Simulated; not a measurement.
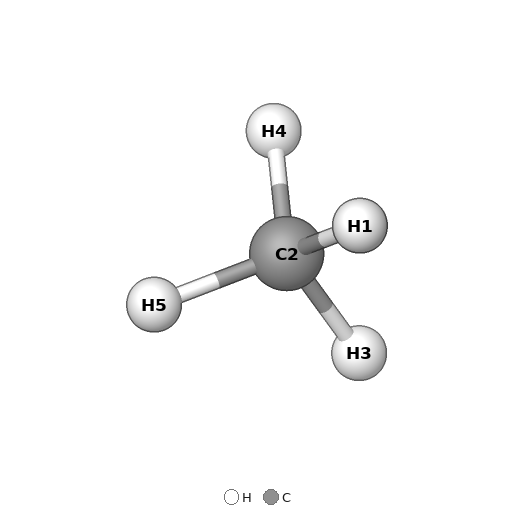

Atoms carry their numbers in the input. Computed geometry: PBE0-D4/def2-TZVP optimisation.

Give the bond lengths.

```tsv
bond	length (Å)
H1–C2	1.090
C2–H3	1.090
C2–H4	1.090
C2–H5	1.090
```

The PBE0-D4/def2-TZVP relaxation behind this (5 atoms in its input) took 0.75 s of wall time on 4 threads of Arm Neoverse V1. The host was shared with other jobs. The program was a development build.
